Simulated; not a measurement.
# Vibrations at V_B-H3 in BN (F-43m)

Aim: the vibrational modes that V_B-H3 brings to BN (F-43m) at charge 0. Model: a cell of 64 host atoms with 1 B taken out and 3 H put in, relaxed beforehand.

Main program and level: unnamed code; plane-wave PAW DFT, r2SCAN; finite-displacement force constants among the atoms nearest to a defect, the others at rest.

### Step 1. The starting structure

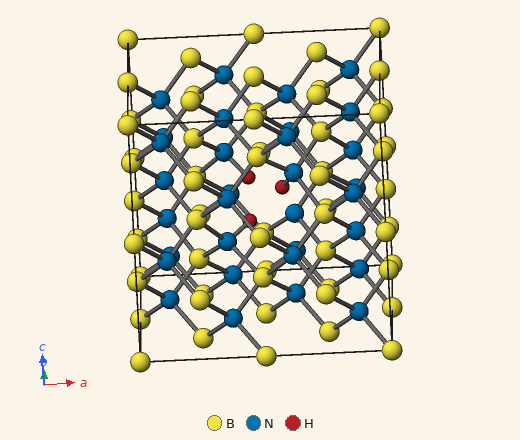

Start, viewed slightly off an axis; boron yellow, nitrogen blue, hydrogen red. Bonds to atoms that aren't drawn are left out. Some periodic images of atoms are drawn too.

The cell holds 66 atoms: 31 B, 32 N and 3 H. Its edges and angles: a = 7.219 Å, b = 7.219 Å, c = 7.219 Å, α = 90.0°, β = 90.0°, γ = 90.0°. It derives from BN (space group F-43m). Nearest the centre at fractional (0.500, 0.500, 0.500): H66 at 0.80 Å, H65 at 0.80 Å, H64 at 0.80 Å, N53 at 1.63 Å, N46 at 1.72 Å, N31 at 1.73 Å, N8 at 1.73 Å, B59 at 2.53 Å.

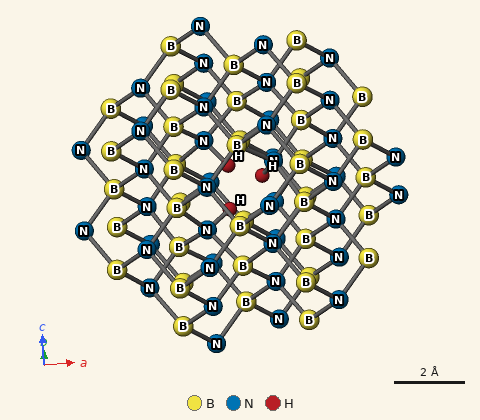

The atoms within 5 Å of the centre.

Coordinates:

```xyz
66
Lattice="7.2195 0.0000 0.0000 0.0000 0.0000 -7.2195 0.0000 7.2195 0.0000" Properties=species:S:1:pos:R:3 pbc="T T T"
B    -0.0050    0.0015    0.0029
B    -0.0094    1.8014   -1.8026
B     1.8004    1.8014    0.0073
B     1.7986   -0.0088   -1.8008
N     0.8945    2.7051   -0.8967
N     0.8825    0.8838   -2.7049
N     2.7028    0.8838   -0.8847
N     2.6208    2.5949   -2.6230
B    -0.0056    3.6071    0.0035
B     0.0054    5.4173   -1.8008
B     1.7987    5.4173   -0.0075
B     1.7904    3.6059   -1.7926
N     0.8997    6.3163   -0.9018
N     0.9074    4.5091   -2.7090
N     2.7068    4.5091   -0.9095
N     2.7068    6.3086   -2.7090
B    -0.0056    0.0021   -3.6110
B    -0.0093    1.8035   -5.4146
B     1.7656    1.7633   -3.6022
B     1.8004    0.0059   -5.4167
N     0.8975    2.7078   -4.5103
N     0.8971    0.9028   -6.3153
N     2.6992    0.9000   -4.5067
N     2.6992    2.7114   -6.3182
B    -0.0043    3.6094   -3.6087
B    -0.0094    5.4156   -5.4167
B     1.7904    5.4256   -3.6122
B     1.7656    3.6159   -5.4548
N     0.8945    6.3214   -4.5131
N     0.8825    4.5132   -6.3343
N     2.6208    4.5952   -4.6233
N     2.7028    6.3334   -6.3344
B     3.6089    0.0021    0.0035
B     3.6001    1.7633   -1.7677
B     5.4125    1.8035    0.0072
B     5.4146    0.0059   -1.8026
N     4.5082    2.7078   -0.8997
N     4.5045    0.8999   -2.7014
N     6.3132    0.9028   -0.8993
N     6.3160    2.7114   -2.7014
B     3.6065    3.6095    0.0022
B     3.6100    5.4255   -1.7926
B     5.4146    5.4156    0.0073
B     5.4527    3.6159   -1.7677
N     4.5109    6.3214   -0.8967
N     4.6212    4.5952   -2.6229
N     6.3322    4.5132   -0.8847
N     6.3322    6.3334   -2.7049
B     3.6065    0.0009   -3.6087
B     3.6247    1.8164   -5.4017
B     5.3996    1.8164   -3.6268
B     5.4125    0.0058   -5.4146
N     4.5510    2.6649   -4.5532
N     4.5077    0.8950   -6.3231
N     6.3210    0.8950   -4.5099
N     6.3210    2.7083   -6.3231
B     3.6001    5.4504   -5.4548
B     5.4527    5.4504   -3.6022
B     5.3996    3.5912   -5.4018
N     4.5082    6.3184   -4.5103
N     4.5046    4.5167   -6.3182
N     6.3160    4.5167   -4.5067
N     6.3132    6.3188   -6.3153
H     3.2827    2.9544   -3.2849
H     3.2830    3.9333   -4.2640
H     4.2620    3.9331   -3.2850
```

The cell's shortest repeat is 7.2 Å.

### Step 2. Vibrational modes, charge 0

Forces under small displacements give the force constants. A mode that lives on the defect needs only the atoms around it, at up to six displacements each.

The 7 atoms nearest to the defect's starting centre are displaced in turn, the others stay at rest.

The input, phon.q0/input.yaml:

```yaml
crystal:
  lattice:
    - [7.21946078, 0.0, 0.0]
    - [0.0, 0.0, -7.21946078]
    - [0.0, 7.21946078, 0.0]
  atoms:
    - { symbol: B, position: [-0.00069475072, -0.00039799185, 0.00021236819] }
    - { symbol: B, position: [-0.00130421274, 0.24968090721, 0.2495189264] }
    - { symbol: B, position: [0.24938410905, -0.0010075973, 0.24951998116] }
    - { symbol: B, position: [0.24913828601, 0.24943485159, -0.00122247449] }
    - { symbol: "N", position: [0.12390587621, 0.12420362492, 0.37468960898] }
    - { symbol: "N", position: [0.12224455879, 0.37466899082, 0.12241506686] }
    - { symbol: "N", position: [0.37437395366, 0.12254083859, 0.12241583908] }
    - { symbol: "N", position: [0.36302279897, 0.36331825835, 0.35942599162] }
    - { symbol: B, position: [-0.00077796934, -0.00048234879, 0.49963329501] }
    - { symbol: B, position: [0.00074343339, 0.24943583266, 0.75037827778] }
    - { symbol: B, position: [0.249139529, 0.00103806118, 0.75037911686] }
    - { symbol: B, position: [0.24799841509, 0.24829685728, 0.49946292542] }
    - { symbol: "N", position: [0.12461671291, 0.12491251859, 0.8749023888] }
    - { symbol: "N", position: [0.12568590953, 0.37523629852, 0.62457575848] }
    - { symbol: "N", position: [0.37493648519, 0.12598400248, 0.62457706416] }
    - { symbol: "N", position: [0.37493525739, 0.37523338694, 0.87382792436] }
    - { symbol: B, position: [-0.00077851674, 0.50018138394, 0.00029729558] }
    - { symbol: B, position: [-0.00128967668, 0.75000515059, 0.24980855169] }
    - { symbol: B, position: [0.24455612996, 0.49895862203, 0.24424173874] }
    - { symbol: B, position: [0.24938498946, 0.75029392305, 0.00082009458] }
    - { symbol: "N", position: [0.12432238735, 0.62474792043, 0.37506811061] }
    - { symbol: "N", position: [0.12426767529, 0.87476154156, 0.12505116532] }
    - { symbol: "N", position: [0.37387940179, 0.62423836413, 0.12465638169] }
    - { symbol: "N", position: [0.37388166759, 0.8751569072, 0.37557471841] }
    - { symbol: B, position: [-0.00060229129, 0.49985274044, 0.49996077643] }
    - { symbol: B, position: [-0.00130383317, 0.75029502613, 0.7501325217] }
    - { symbol: B, position: [0.24799834508, 0.50034469692, 0.7515178164] }
    - { symbol: B, position: [0.24455777735, 0.75557422701, 0.50085458552] }
    - { symbol: "N", position: [0.12390657852, 0.62512442285, 0.87560840762] }
    - { symbol: "N", position: [0.1222459644, 0.87739902857, 0.62514628083] }
    - { symbol: "N", position: [0.3630200285, 0.64039150264, 0.63650094046] }
    - { symbol: "N", position: [0.37437424078, 0.87739958932, 0.87727289037] }
    - { symbol: B, position: [0.4998857174, -0.00048247657, 0.00029732147] }
    - { symbol: B, position: [0.49866316526, 0.24485176591, 0.24424162512] }
    - { symbol: B, position: [0.74970907019, -0.00099275264, 0.24980843479] }
    - { symbol: B, position: [0.74999769932, 0.24968256223, 0.00081953779] }
    - { symbol: "N", position: [0.62445203908, 0.12461972192, 0.37506906352] }
    - { symbol: "N", position: [0.62394335601, 0.37417652597, 0.12465563315] }
    - { symbol: "N", position: [0.87446335259, 0.12456422199, 0.12505071356] }
    - { symbol: "N", position: [0.87486242687, 0.37418008664, 0.375572783] }
    - { symbol: B, position: [0.49955626651, -0.00030746986, 0.49996135642] }
    - { symbol: B, position: [0.50004230503, 0.24829490879, 0.75151668245] }
    - { symbol: B, position: [0.74999872099, -0.00100594894, 0.75013238081] }
    - { symbol: B, position: [0.75528131905, 0.24485267325, 0.50085331524] }
    - { symbol: "N", position: [0.62482809391, 0.12420533219, 0.87560721169] }
    - { symbol: "N", position: [0.64009692516, 0.36331180119, 0.6365004853] }
    - { symbol: "N", position: [0.87710423116, 0.1225417222, 0.62514644373] }
    - { symbol: "N", position: [0.87710335004, 0.37466944096, 0.87727167719] }
    - { symbol: B, position: [0.49955550478, 0.49985217427, 0.00012282267] }
    - { symbol: B, position: [0.50206753488, 0.74821861143, 0.2515933836] }
    - { symbol: B, position: [0.74792256284, 0.50236861633, 0.25159410394] }
    - { symbol: B, position: [0.74970946756, 0.75000545596, 0.00080774579] }
    - { symbol: "N", position: [0.63038324611, 0.63068069307, 0.36913311982] }
    - { symbol: "N", position: [0.62438457577, 0.87584208323, 0.12397187303] }
    - { symbol: "N", position: [0.87554638755, 0.62468118135, 0.12397216512] }
    - { symbol: "N", position: [0.87554680346, 0.87584349324, 0.37513192351] }
    - { symbol: B, position: [0.49866445757, 0.75557521375, 0.75496386978] }
    - { symbol: B, position: [0.75528132567, 0.49896046017, 0.75496180356] }
    - { symbol: B, position: [0.74792301729, 0.74822102422, 0.49743939541] }
    - { symbol: "N", position: [0.62445053064, 0.62474536576, 0.87519236826] }
    - { symbol: "N", position: [0.62394576937, 0.87516032446, 0.62563534642] }
    - { symbol: "N", position: [0.87486308398, 0.62424339117, 0.62563272994] }
    - { symbol: "N", position: [0.87446398374, 0.87476150449, 0.87525042353] }
    - { symbol: H, position: [0.45470829838, 0.4550121883, 0.40922092626] }
    - { symbol: H, position: [0.45474088143, 0.5906207732, 0.54482030119] }
    - { symbol: H, position: [0.59034709107, 0.45502264985, 0.54479399801] }
  host:
    repeats: [2, 2, 2]
    atoms:
      - { symbol: B, position: [0.0, 0.0, 0.0] }
      - { symbol: B, position: [0.0, 0.5, 0.5] }
      # ... 6 more atoms of the perfect host
basis:
  ecutwfc: 500
  xc_grid: 2
hamiltonian:
  xc: r2scan
kpoints:
  mp_grid: { grid: [1, 1, 1] }
scf:
  occupations: { method: fermi_dirac, width: 0.01 }
  max_iter: 80
output: {}
checkpoint:
  read: "../q0.relax_smeared.run"
  write: "../phon.q0.run"
  compress: false
  write_wavefunctions: false
  write_every: 100000
phonons:
  supercell: [1, 1, 1]
  displaced_sites: [7, 30, 45, 52, 63, 64, 65]
```

Run with:

```sh
> dft run input.yaml --threads 4 --pin off --max-ram 8478MiB --backend cpu --events-out ev --progress --plain --runs-dir out
```

Numbers of over 12 decimals in the logs are rounded to 6 here.

What it wrote:

```text
[... repeated set-up lines and file paths are left out, and long positions are rounded to six places ...]
Warning: basis.xc_grid 2: finite-displacement phonons take 5 at the least, and a number is run as typed, so the frequencies can be off [figures from the program's tests cut]
Engine: dft, aarch64-unknown-linux-gnu
Pseudopotentials: kind: paw
Pseudopotential: B, paw, valence charge 3, recommended cutoff 500 eV (meta_gga), B.paw
Pseudopotential: N, paw, valence charge 5, recommended cutoff 500 eV (meta_gga), N.paw
Pseudopotential: H, paw, valence charge 1, recommended cutoff 500 eV (meta_gga), H.paw
Functional definition: r2SCAN
  parameter k0 = 0.174
  parameter k1 = 0.065
  parameter a1 = 4.9479
  exchange = r2scan_x(k0 = k0, k1 = k1, a1 = a1)
  correlation = r2scan_c
Crystal: 66 atoms, lattice volume = 376.283 Å³
Basis set: ecut = 500 eV, 9627 PW (Γ), exchange–correlation on 108×108×108 points (8 copies of the dense FFT grid, shifted against one another)
Bands: 194, of which v1, the nominal top of the filled ones, is band 128 counted from 1 (127 counted from 0)
Symmetry: 1 space group operations
k-points: 1
Non-local potential: B, projectors of the file, l = 0: 2, l = 1: 2, l = 2: 1
Non-local potential: N, projectors of the file, l = 0: 2, l = 1: 2, l = 2: 1
Non-local potential: H, projectors of the file, l = 0: 2, l = 1: 1
PAW form: soft (Blöchl's): semilocal exchange-correlation on the pseudo side does not see the compensation charge
PAW frozen core: B, regenerated for the run's functional (the file was generated under x = pbe(κ = 0.804, μ = 0.219515), c = pbe(β = 0.066725))
PAW frozen core: N, regenerated for the run's functional (the file was generated under x = pbe(κ = 0.804, μ = 0.219515), c = pbe(β = 0.066725))
PAW one-centre angular grid: B, 302 points (default); XC on 160 Gauss nodes
PAW one-centre angular grid: N, 302 points (default); XC on 160 Gauss nodes
PAW one-centre angular grid: H, 302 points (default); XC on 160 Gauss nodes
Initial density: read from a saved state, or passed on in memory by an earlier SCF of this step, an earlier step, the calling program or the single point that the run made first
Initial wavefunctions: those read from a saved state, or passed on in memory by an earlier step or the calling program
Functional: x = r2scan, c = r2scan; τ floored in thin density (d = 2e-4 eV/Å³)
iter 1 solved again at ethr=2.52e-12 eV; its pass at ethr=3.10e-3 eV (dr2=6.45e-9 eV) is discarded
SCF iter   1: F=—  HF=-17293.130430 eV  |F-HF|=—  |Δ(HF+E_count)|=         —  Δρ=1.87e-6  dr2=6.41e-9  dr2_τ=4.64e-10  ethr=2.52e-12  ⟨swp⟩=4.0  Hψ=678  notcnv=0
preconditioner: auto → Resta (q_TF=auto, 2.559 Å⁻¹)  ε∞=3.6  [insulator: Δε(μ)=4.787 eV  Ē_g=19.119 eV  σ=0.010 eV  W_gap=1.00  n_scr=92 (ndim 8)  ℏωp=30.6 eV  f_vac=0.000  D(μ)=0.00/eV (n_scr^D=0)  ε∞_Penn≈3.6]
SCF iter   2: F=—  HF=-17293.130430 eV  |F-HF|=—  |Δ(HF+E_count)|=   2.29e-9  Δρ=1.12e-6  dr2=2.42e-9  dr2_τ=1.95e-10  ethr=2.50e-12  ⟨swp⟩=1.0  Hψ=194  notcnv=0
SCF iter   3: F=—  HF=-17293.130430 eV  |F-HF|=—  |Δ(HF+E_count)|=   1.57e-9  Δρ=1.09e-7  dr2=4.86e-11  dr2_τ=1.20e-10  ethr=1.00e-12  ⟨swp⟩=3.0  Hψ=775  notcnv=0
SCF iter   4: F=-17293.130430 eV  HF=-17293.130430 eV  |F-HF|=3.64e-12  |Δ(HF+E_count)|=  1.02e-10  Δρ=3.68e-8  dr2=3.41e-12  dr2_τ=4.36e-12  ethr=1.00e-12  ⟨swp⟩=4.0  Hψ=457  notcnv=0
SCF 1 converged in 4 iterations: F = -17293.130430 eV  dr2 = 3.41e-12
[...]
SCF 2 converged in 2 iterations: F = -17293.130430 eV  dr2 = 9.87e-13
[...]
SCF 3 converged in 7 iterations: F = -17293.130259 eV  dr2 = 3.90e-12
[...]
SCF 4 converged in 4 iterations: F = -17293.130278 eV  dr2 = 1.01e-12
[...]
SCF 5 converged in 7 iterations: F = -17293.130300 eV  dr2 = 3.03e-12
[...]
SCF 6 converged in 4 iterations: F = -17293.130301 eV  dr2 = 8.28e-13
[...]
SCF 7 converged in 7 iterations: F = -17293.130277 eV  dr2 = 3.85e-12
[...]
SCF 8 converged in 4 iterations: F = -17293.130261 eV  dr2 = 9.67e-13
[...]
SCF 9 converged in 7 iterations: F = -17293.130265 eV  dr2 = 3.38e-12
[...]
SCF 10 converged in 4 iterations: F = -17293.130273 eV  dr2 = 9.44e-13
[...]
SCF 11 converged in 7 iterations: F = -17293.130274 eV  dr2 = 3.40e-12
[...]
SCF 12 converged in 4 iterations: F = -17293.130264 eV  dr2 = 9.67e-13
[...]
SCF 13 converged in 7 iterations: F = -17293.130302 eV  dr2 = 3.00e-12
[...]
SCF 14 converged in 4 iterations: F = -17293.130300 eV  dr2 = 8.74e-13
[...]
SCF 40 converged in 4 iterations: F = -17293.130301 eV  dr2 = 8.99e-13
[...]
SCF 41 converged in 7 iterations: F = -17293.130271 eV  dr2 = 3.38e-12
[...]
SCF 42 converged in 4 iterations: F = -17293.130267 eV  dr2 = 9.48e-13
[...]
SCF 43 converged in 7 iterations: F = -17293.130270 eV  dr2 = 3.33e-12
[...]
SCF 44 converged in 4 iterations: F = -17293.130268 eV  dr2 = 9.31e-13
SCF converged after 2 iterations
Free energy (F): -17293.130430 eV
Harris-Foulkes:  -17293.130430 eV  (|F-HF|=7.28e-12)
Internal energy: -17293.130430 eV  (E = F + TS)
E sigma→0 (E₀):  -17293.130430 eV
Fermi energy:    13.641434 eV
--- Per-component energies (eV) ---
  E_band       = 684.190044
  E_kinetic    = 5982.273347
  E_local      = -5716.367588  (includes V_loc(G=0)·N_el)
  E_nonlocal   = 1784.881810
  E_hartree    = 1624.639547
  E_xc         = -2956.627328
  E_vxc        = -4095.448402  (∫ρ·V_xc dr)
  E_paw        = -6628.876308  (= ΣΔE_a)
  E_vpaw       = -744.996909  (= ΣTr[D̂ρ^β])
  E_aug_tail   = -0.000953  (compensation charges beyond the density's cutoff)
  E_vtau       = 224.569643  (kinetic-family band-sum trace: ∫τ·v_τ [+ j·A + Jᵃ·Aᵃ] dr)
  E_ewald      = -11381.535185
  E_core_change = -1.517771  (= ΣΔE_core)
  E_smearing   = -0.000000  (= −TS)
  E_closure    = 0.000000  (closes the sum)
  Σ components = -17293.130430   (vs F -17293.130430, Δ=0.00e0)
--- Forces (eV/Å), atoms counted from 1 ---
  atom   1  B      0.00007508    -0.00041081    -0.00017226
  atom   2  B     -0.00009162    -0.00012607    -0.00078205
  [... 5 atoms left out ...]
  atom   8  N     -0.00368797    -0.00019179     0.00328121
  [... 22 atoms left out ...]
  atom  31  N     -0.00152346     0.00186705     0.00031595
  [... 14 atoms left out ...]
  atom  46  N     -0.00019277     0.00088646     0.00050081
  [... 3 atoms left out ...]
  atom  50  B      0.00181206     0.00077484     0.00051190
  atom  51  B     -0.00048760     0.00044276    -0.00108171
  [... 1 atom left out ...]
  atom  53  N      0.00213437    -0.00202416    -0.00201127
  [... 5 atoms left out ...]
  atom  59  B     -0.00022900    -0.00014083     0.00029322
  [... 4 atoms left out ...]
  atom  64  H      0.00173892    -0.00001506    -0.00159198
  atom  65  H      0.00032714    -0.00165803     0.00011559
  atom  66  H     -0.00048319    -0.00098924    -0.00060983
  max |Σ_I F_I| component: 5.96e-3 eV/Å
--- Band table (eV) ---
  k-point 0: bands = ["-10.4537", "-8.5584", "-8.5457", "-8.5457", [... 186 left out ...] "24.3965", "24.5622", "24.6434", "24.7574"]
--- Phonons: 42 displaced members + reference (amplitude 0.0025 Å, Σ member SCF iterations 228) ---
  symmetry images taken by strict's conditions (phonons.symmetry_images: auto; settled by no image being taken that strict refuses)
  force constants formed among 7 of 66 sites (N 7, N 30, N 45, N 52, H 63, H 64, H 65); the other 59 at rest. The modes move the named sites alone.
  the frequencies, the zero-point energy and the sums are of the block with the acoustic sum rule laid on its rows. Row sums over every site: 4.7e-2 eV/Å² at the most
  transpose residual: 2.0e-4 eV/Å²
  largest component of a force at the reference: 3.7e-3 eV/Å on a named site, 2.5e-3 eV/Å on a site at rest
  frequencies among the named sites at Γ of the cell (cm⁻¹): 621.20 621.35 689.10 757.35 757.36 769.18 773.09 847.95 847.96 848.36 867.47 867.50 1045.41 1057.32 1057.51 1425.72 1441.44 1441.49 3457.80 3458.41 3656.95
  unstable modes among the named sites: 0
  frequencies as built, with no sum rule (cm⁻¹): 621.08 621.12 689.27 757.51 757.58 768.93 773.01 847.83 847.88 848.82 867.71 867.75 1045.06 1057.21 1057.38 1425.52 1441.15 1441.19 3457.42 3458.04 3656.58
  zero-point energy: 1.692998 eV/cell   skipped modes (ω ≤ 0): 0
  not written: the harmonic force-constant file, the file of eigenvectors (these modes' are written with the force constants), the density of states and the dispersion, which are of every site
```

Elapsed: 2.5 min, on 4 threads of Arm Neoverse V1, shared host; peak memory 0.71 GiB.

In the SCF lines HF is the Harris–Foulkes energy and dr2 the Hartree energy of the density residual, in eV; the loop may stop once dr2 is under the threshold and the program's other checks hold. Hψ counts applications of the Hamiltonian.

Frequencies (cm⁻¹): 621, 621, 689, 757, 757, 769, 773, 848, 848, 848, 867, 868, 1045, 1057, 1058, 1426, 1441, 1441, 3458, 3458, 3657.

The highest modes, neighbours within 0.3 cm⁻¹ together, with the atoms that hold the largest share of the mass-weighted motion:

| mode (cm⁻¹) | modes | mostly on | share |
| --- | --- | --- | --- |
| 3657 | 1 | 3 H atoms | 0.95 |
| 3458 | 1 | 3 H atoms | 0.93 |
| 3458 | 1 | 2 H atoms | 0.92 |
| 1441 | 2 | 3 H atoms | 0.96 |
| 1426 | 1 | 3 H atoms | 0.89 |
| 1057 | 2 | 4 N atoms | 0.50 |
| 1045 | 1 | 3 H atoms | 0.77 |
| 867 | 2 | N53 | 0.86 |
| 848 | 1 | 3 N atoms | 0.98 |

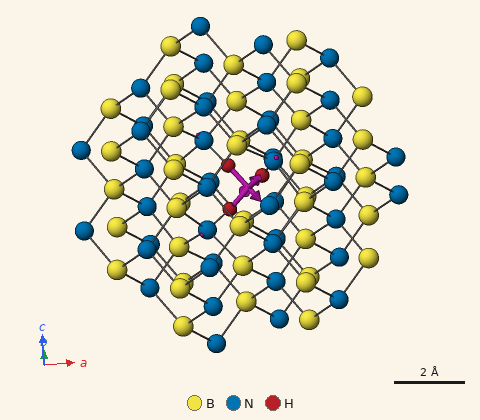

Displacements in the mode at 3657 cm⁻¹; arrows are exaggerated.

The same force constants with one atom's mass changed (harmonic; one of equivalent atoms and modes; a selection: the three modes with most weight on each atom were tried, and rows pass where the shift fits the atom's share).

| atom | mass (u) | new mass (u) | mode (cm⁻¹) | with the new mass (cm⁻¹) | old over new |
| --- | --- | --- | --- | --- | --- |
| H64 | 1.008 | 2.014 | 1441 | 1263 | 1.141 |

### Step 3. Outcome

```json
{
  "atoms displaced": "7",
  "highest modes": "3657, 3458, 3458, 1441 (2 modes) cm⁻¹",
  "highest mode lies on": "3 H atoms, share 0.95"
}
```

The highest mode among the displaced atoms lies at 3657 cm⁻¹, with a share of 0.95 on 3 H atoms. More than 3 % above the host's highest zone-centre mode (1274 cm⁻¹, from a linear-response run of the host's unit cell, which may be at another functional or a lower cutoff, so it is good to some per cent) lie 3657 cm⁻¹ (3 H atoms), 3458 cm⁻¹ (3 H atoms), 3458 cm⁻¹ (2 H atoms), 1441 cm⁻¹ (2 modes, 3 H atoms), 1426 cm⁻¹ (3 H atoms). A mode above the host's spectrum can't spread into the crystal, and holding atoms can only lower the highest mode, so that one is local unless the host has higher modes off the zone centre. In the relaxed cell the nearest neighbours of H64 are N8 at 1.00 Å, H65 at 1.38 Å and H66 at 1.38 Å. The highest mode is shared by several hydrogen atoms, so no shift for one replaced atom is given for it. Limits: harmonic modes at zero temperature, the far atoms held, one cell of 66 atoms sampled at the zone centre, and r2SCAN's own bond lengths, which move frequencies by a few per cent. The run warns that the grid of the exchange–correlation energy is coarse for finite displacements.

[Logs are printed without paths, hosts, clocks, repeated set-up lines and the standing remarks that a program may print on its own settings, such as how far it seeks lower states.]

[Hosts, paths, dates, database ids (printed as entryN), source tags and the programs' standing remarks are cut or masked in the printed files.]

[For some hosts the program warned that the k-mesh of the response run may be too coarse for force constants and the static dielectric constant; such warnings are not shown here.]
